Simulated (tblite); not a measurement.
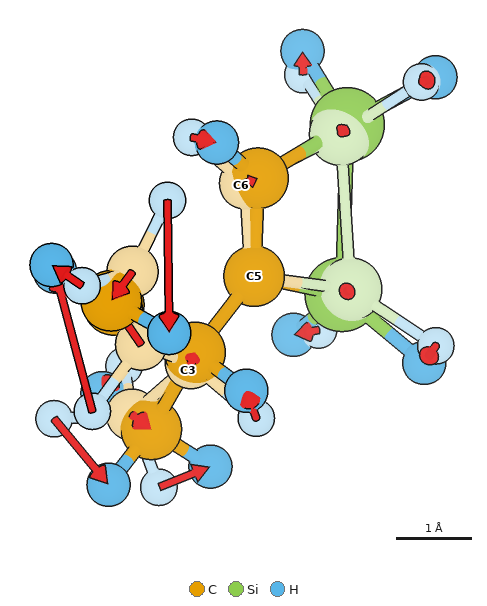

This is a relaxation of C6H12Si2. The starting structure is drawn faded, the final one solid; red arrows show the displacements, at their true length. The two geometries are superimposed by the best rigid fit.

A ball-and-stick model, seen from a free direction.

Method: GFN2-xTB geometry optimisation, gas phase (tblite 0.8.0). 

**What happened in the run?**

The energy falls by 43.9 kcal/mol in 234 geometry steps. An H atom moves most after the best rigid fit: 2.28 Å. By element the largest moves are H 2.28 Å, C 0.70 Å, Si 0.31 Å. Among the contacts that change: Si–Si 2.123 → 2.333 Å, C–Si 1.791 → 1.894 Å, C–H 1.184 → 1.099 Å, C–Si 1.827 → 1.911 Å. Bond angles that change, for instance: C–C–C 137.5° → 124.8°, C–C–H 131.7° → 121.7°, C–C–H 110.8° → 120.4°. Among other motions, torsion angles change about C–C by about 100°, C–C by about 55°, C–C by about 30°.

Run time: the GFN2-xTB geometry optimisation behind this (20 atoms in its input) took 3.7 s on one thread of Arm Neoverse N1, with a peak memory of 0.18 GiB. The host was shared with other jobs.
